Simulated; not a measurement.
# Calculations on SiH4Cl

Part 1: Relaxation

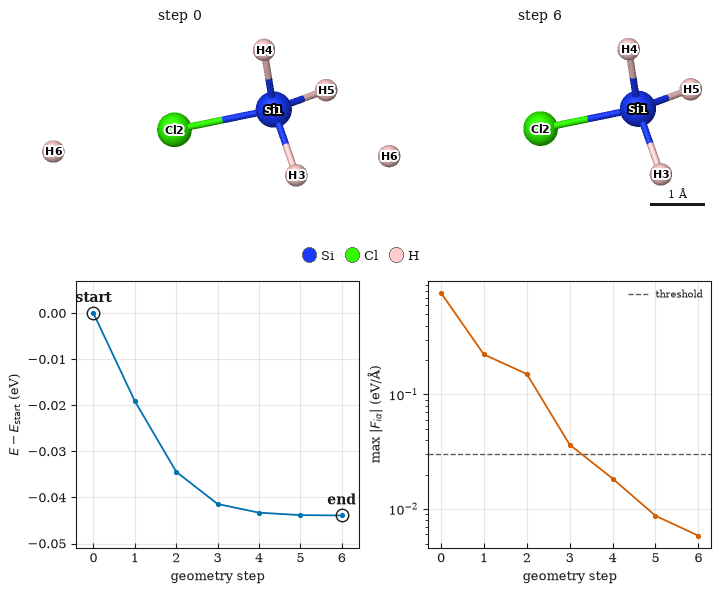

First and last geometry of a relaxation of SiH₄Cl (multiplicity 2), with the history of the run. Style: ball-and-stick. Shown at a tilt.

The run was meant to prepare an end point of a later path (reaction) calculation, from a guessed geometry; whether the relaxed structure still is that end point isn't judged here.

These are results of UKS CAM-B3LYP/6-31G* in the program, not measurements.

The input:
```yaml
crystal:
  periodic: [false, false, false]
  atoms:
    - { symbol: Si, position_ang: [0.002407, 0.0, -0.072534] }
    - { symbol: Cl, position_ang: [0.020972, 0.0, 2.036446] }
    - { symbol: H, position_ang: [1.401361, 0.0, -0.547287] }
    - { symbol: H, position_ang: [-0.703475, 1.215204, -0.52806] }
    - { symbol: H, position_ang: [-0.703475, -1.215204, -0.52806] }
    - { symbol: H, position_ang: [-0.016391, 0.0, 4.610895] }
magnetization:
  spin_polarized: true
  initial_magnetization: 1
basis:
  gaussian: { orbitals: "6-31G*" }
hamiltonian:
  xc: cam_b3lyp
relax:
  f_tol: 0.03
  max_steps: 50
```

Run as
```bash
dft run input.yaml --threads 1 --pin off --max-ram 2048MiB --backend cpu --events-out ev --progress --plain --runs-dir out
```

What do the curves and the structures tell?

Answer. It converged. Over 6 geometry steps the energy falls by 0.044 eV. The largest force component goes from 0.77 to 0.0059 eV/Å. The atom that moves furthest after the best rigid fit is H6 (0.51 Å). Largest moves by element: H 0.51 Å, Cl 0.13 Å, Si 0.09 Å. Near-neighbour distances that change, for instance: Si1–Cl2 2.109 → 2.068 Å.

```csv
step,"E − E(0), eV","largest force component, eV/Å"
0,0.0000,0.7705
1,-0.0191,0.2235
2,-0.0344,0.1509
3,-0.0414,0.0364
4,-0.0433,0.0185
5,-0.0438,0.0087
6,-0.0439,0.0059
```

Limits of the set-up: the start holds two separate molecules, 2.6 Å apart at their closest, whose relative position is a soft coordinate and is computed without a dispersion correction.

Part 2: Relaxation

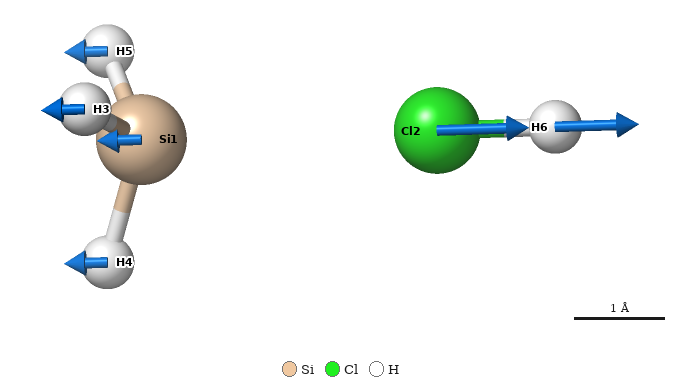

This is a relaxation of SiH4Cl (multiplicity 2). The starting structure is drawn; blue arrows show the displacements, magnified 2 times. The two geometries are superimposed by the best rigid fit.

A ball-and-stick model, seen at a tilt.

The run was meant to prepare an end point of a later path (reaction) calculation, from a guessed geometry; whether the relaxed structure still is that end point isn't judged here.

All numbers below come from UKS CAM-B3LYP/6-31G* in the program.

The input:
```yaml
crystal:
  periodic: [false, false, false]
  atoms:
    - { symbol: Si, position_ang: [0.000362, 0.0, -0.271075] }
    - { symbol: Cl, position_ang: [0.000301, 0.0, 3.064633] }
    - { symbol: H, position_ang: [1.411367, 0.0, -0.739632] }
    - { symbol: H, position_ang: [-0.705122, 1.222063, -0.739424] }
    - { symbol: H, position_ang: [-0.705122, -1.222063, -0.739424] }
    - { symbol: H, position_ang: [-0.000387, 0.0, 4.396322] }
magnetization:
  spin_polarized: true
  initial_magnetization: 1
basis:
  gaussian: { orbitals: "6-31G*" }
hamiltonian:
  xc: cam_b3lyp
relax:
  f_tol: 0.03
  max_steps: 50
```

Launched with:
```bash
dft run input.yaml --threads 1 --pin off --max-ram 2048MiB --backend cpu --events-out ev --progress --plain --runs-dir out
```

### What happened in the run?

After 5 geometry steps the energy has fallen by 1.75 kcal/mol. The largest force component goes from 1.3 to 0.012 eV/Å. Cl2 moves most after the best rigid fit: 0.52 Å. Largest moves by element: Cl 0.52 Å, H 0.47 Å, Si 0.25 Å. Near-neighbour distances that change, for instance: Cl2–H6 1.332 → 1.286 Å. The run took 11 s on 1 thread of Intel(R) Xeon(R) Platinum 8488C (Sapphire Rapids), on a shared host, peak memory 0.14 GiB.

Limits of the set-up: the start holds two separate molecules, 3.3 Å apart at their closest, whose relative position is a soft coordinate and is computed without a dispersion correction.

Part 3: Path

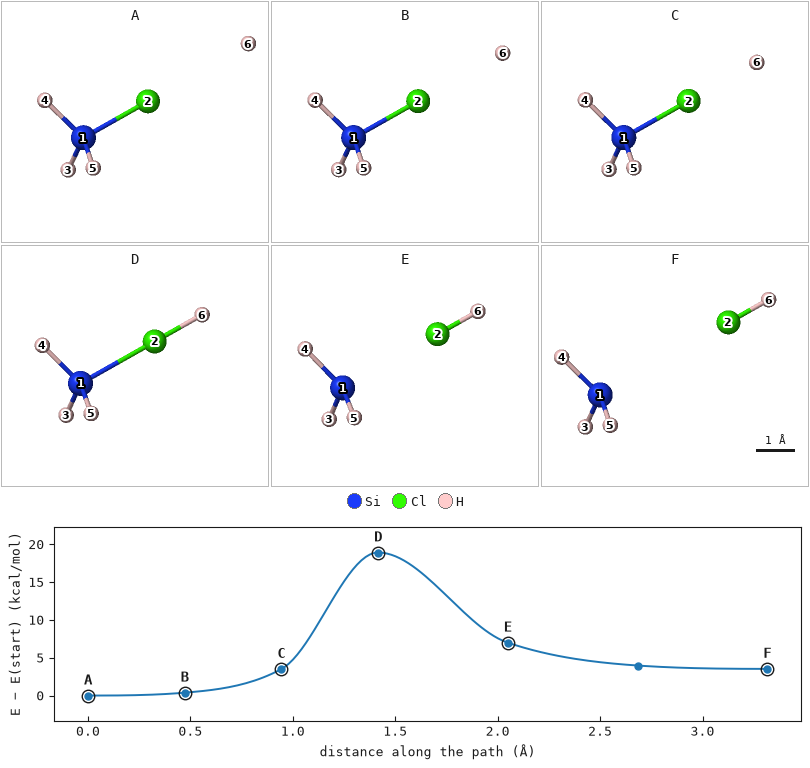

A search for the minimum-energy path of SiH₄Cl (multiplicity 2), made up at the start of SiH3Cl and H by the nudged elastic band. Images are numbered from 0 (start) to 6 (end). Frames A to F are images 0, 1, 2, 3, 4, 6. A ball-and-stick model, seen from a free direction.

The calculation used an electronic-structure code, UKS CAM-B3LYP/6-31G*. Settings: 5 movable images; climbing image; force threshold 0.03 eV/Å; iteration limit 60; starting path through a guess of the saddle point.

> What happens along the path, and what is the barrier?

The highest point, image 3, lies 18.9 kcal/mol above the start and 15.4 kcal/mol above the end; the end is at +3.5 kcal/mol relative to the start. Breaking: Si1–Cl2 (2.07 → 2.38 at the top → 4.11 Å). Forming: Cl2–H6 (3.22 → 1.52 at the top → 1.29 Å). The band converged in 12 iterations. The largest component of the band force went from 3.7 to 0.0068 eV/Å. The climbing image converged on the top of the path. Its vibrational analysis gives one imaginary mode (718i cm⁻¹), as a transition state must have.

Limits of the set-up: the start holds two separate molecules, 3.2 Å apart at their closest, whose relative position is a soft coordinate and is computed without a dispersion correction.
